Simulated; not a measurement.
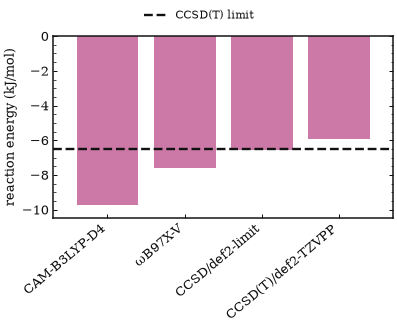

Electronic reaction energy of BSiNH₄F₂ (FB(F)N[SiH3]) + CH₅N (CN) → CH₄BF₂N (CNB(F)F) + SiNH₅ (N[SiH3]) (SMILES in brackets) at several levels (functionals in def2-TZVPP unless a basis is named), isolated molecules at PBE0-D4 triple-zeta geometries, minima by their frequencies, no zero-point or thermal terms. The line is frozen-core CCSD(T) at the basis limit (MP2 extrapolated from triple and quadruple zeta, plus CCSD(T) less MP2 in a smaller set). The distance of CCSD(T)/def2-TZVPP to the limit includes basis error.

> Which level comes closest to the line (CCSD(T) limit), and which misses most?

Closest CCSD/def2-limit (−6.6 kJ/mol), against −6.5 kJ/mol; farthest CAM-B3LYP-D4 (−9.7 kJ/mol).

> What range do the values span, the line included?

From −9.7 kJ/mol (CAM-B3LYP-D4) to −5.9 kJ/mol (CCSD(T)/def2-TZVPP).

Known limits of this run: one conformer of each flexible molecule.
